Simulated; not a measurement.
Consider C4H7Cl.

```yaml
atoms:
  - { symbol: C, position_ang: [0.5383, -0.6811, 1.8578] }
  - { symbol: C, position_ang: [0.0908, -0.7776, 0.5721] }
  - { symbol: C, position_ang: [-0.6491, 0.2883, -0.2330] }
  - { symbol: C, position_ang: [0.2571, 0.7067, -1.4525] }
  - { symbol: Cl, position_ang: [-2.2059, -0.3577, -0.7399] }
  - { symbol: H, position_ang: [0.9951, -1.4324, 2.3593] }
  - { symbol: H, position_ang: [0.3416, 0.2799, 2.4095] }
  - { symbol: H, position_ang: [0.3301, -1.7000, 0.0580] }
  - { symbol: H, position_ang: [-0.8091, 1.1877, 0.4392] }
  - { symbol: H, position_ang: [1.1591, 1.1083, -1.1365] }
  - { symbol: H, position_ang: [0.3550, -0.1527, -2.0969] }
  - { symbol: H, position_ang: [-0.3260, 1.4756, -2.0030] }
```

Computed with SCF PBE0, Gaussian basis.

### What will maps of the electron density and electron localisation function show?

C–C (1.36 Å): ρ is about 2.2 e/Å³ halfway; the ELF peaks at about 0.95 between the atoms (a covalent bond).
C–H (1.01 Å): the density is about 2.3 e/Å³ at the midpoint; the ELF climbs to about 1 towards the hydrogen, as it does in any bond to H; a covalent bond by its length.
C–C (1.53 Å): the density is about 1.7 e/Å³ at the midpoint; the ELF peaks at about 0.95 between the atoms, as expected for a covalent bond.

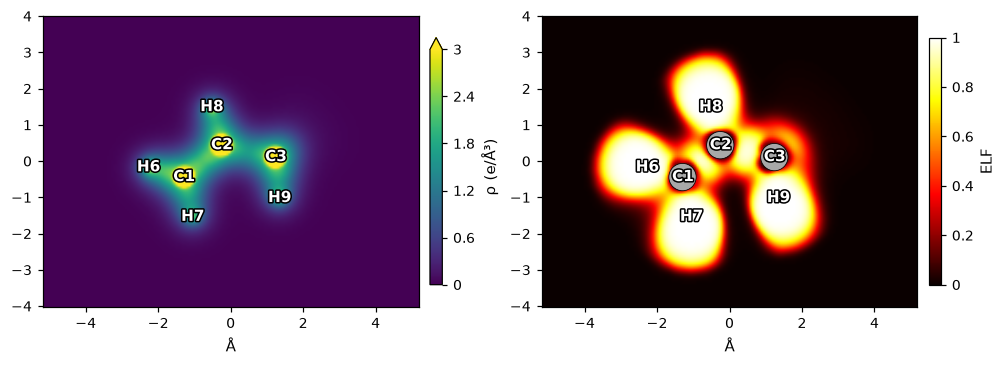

Computed electron density and electron localisation function on the plane of atoms C3, C2 and H8, in this order. Grey discs cover the atomic cores in the ELF map. 

Cost: the run behind this (12 atoms in its input) took 2.7 s on one thread of Arm Neoverse V2. The host was shared, and the program was a development build.
